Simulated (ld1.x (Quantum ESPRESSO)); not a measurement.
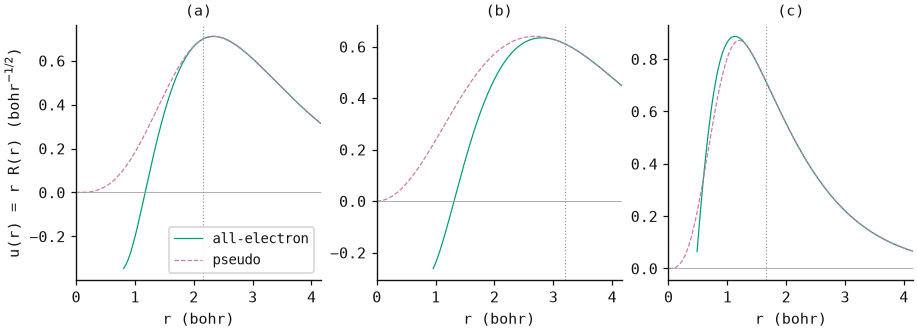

Pseudo-waves (dashed) against the all-electron radial functions (solid). Dotted lines mark the matching radii. The all-electron curves start outside the innermost oscillations, which aren't drawn.

ld1.x (Quantum ESPRESSO) 7.5, PBEsol, scalar-relativistic. The levels are (a) -19.59 eV, (b) -13.63 eV, (c) -25.74 eV.

Question: Identify the atom and the shell in each panel.

Answer: Rhodium (Rh), core [Kr], valence 4d7 5s0 5p0 (charge +2): (a) 5s, (b) 5p, (c) 4d.

Question: Are the pseudo-waves norm-conserving?

Answer: No. It is an ultrasoft set: the norm inside the radius is free, and the augmentation charge carries the difference.

The potential isn't sound: its ghost test gives ghost states below the valence levels: s at -189.1 eV, p at -115.9 eV, d at -61.8 eV.

Timing: the calculation behind this needed 2.1 s (wall time) on one thread (processor not recorded).
